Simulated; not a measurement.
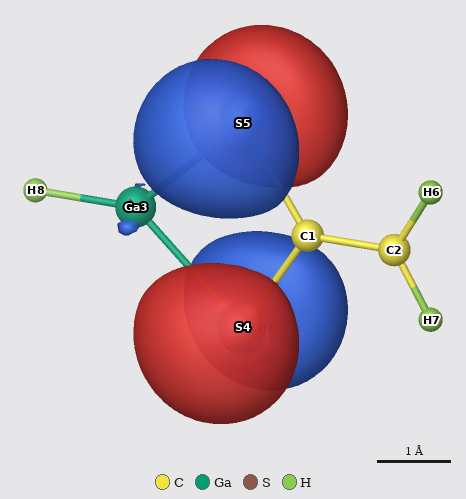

Figure. C₂H₃GaS₂. The HOMO−1 at ±0.1 Å⁻³ᐟ² (blue and red are the two phases), seen at a tilt.

Geometry: B3LYP-D3(BJ)/def2-SVP.

Method: isolated molecule in a Gaussian basis; Kohn-Sham density functional theory, functional PBE0.

Input

```
crystal:
  periodic: [false, false, false]
  atoms:
    - symbol: C
      position_ang: [0.129892, 0.037346, -0.380874]
    - symbol: C
      position_ang: [0.627322, 0.560316, -1.506865]
    - symbol: Ga
      position_ang: [-0.857729, -1.001411, 1.853476]
    - symbol: S
      position_ang: [1.062602, -1.047745, 0.718331]
    - symbol: S
      position_ang: [-1.548837, 0.338036, 0.208293]
    - symbol: H
      position_ang: [0.018806, 1.212390, -2.137400]
    - symbol: H
      position_ang: [1.651992, 0.345725, -1.818422]
    - symbol: H
      position_ang: [-1.433989, -1.607676, 3.156812]
basis:
  gaussian: {orbitals: def2-TZVPD}
hamiltonian: {xc: {name: PBE0}}
output: {forces: true, orbitals: {seedname: orbitals}}
```

Launched as:

```sh
dft run input.yaml --threads 2 --pin off --max-ram 4350MiB --events-out events.jsonl --progress --plain --runs-dir runs
```

What is the character of this orbital?

Its weight (Hirshfeld) is mainly on S4 (about 45 %) and S5 (about 45 %); it changes sign across the molecular plane (π type). Its energy is −7.29 eV.

The run behind this (8 atoms in its input) took 26 s (wall time) on 2 threads of Intel Xeon at 2.5 GHz (Skylake/Cascade Lake). The host was shared with other jobs. The program was a development build.
